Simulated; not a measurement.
# The band structure of puckered PAs monolayer

Puckered PAs monolayer, a = 4.384 Å and b = 3.522 Å in the plane. The plot shows bands taken from a PBE calculation by the program (a plane-wave cutoff of 420 eV and 10 × 12 × 1 k-points). Zero is the top of the valence band.

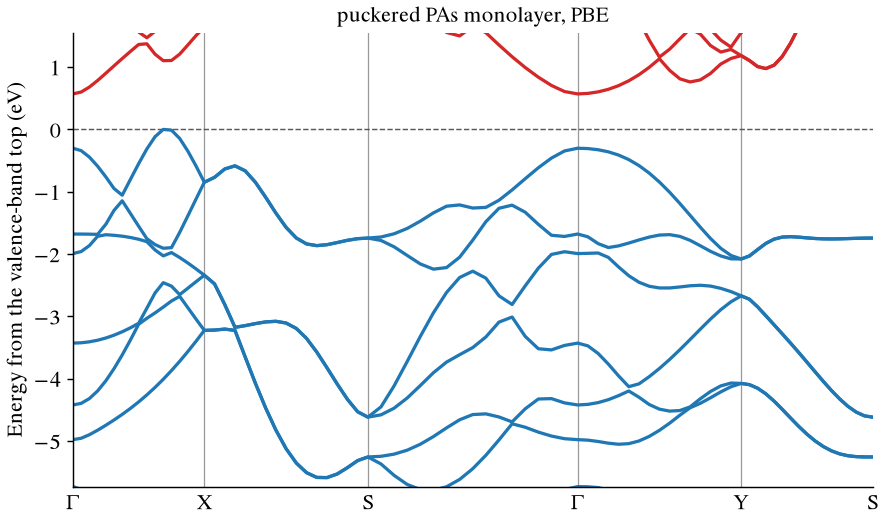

**Where on the path does the valence band peak?** Between X and Γ (about 31 % of the way from X).

**Where is the bottom of the conduction band?** At Γ.

**Is the gap on this path direct, and how large is it?** Indirect, 0.57 eV; the smallest vertical gap is 0.87 eV.

Gaps from PBE tend to fall short of measured ones, often by a third or more. The run leaves out spin–orbit coupling, which splits some of these bands by up to a few tenths of an eV.

Run time: 25 s on 2 threads of Arm Neoverse V2, shared host (SCF, bands and DOS, PBE-D3(BJ), AsP, 4 atoms, k-mesh 10×12×1, cutoff 420 eV).
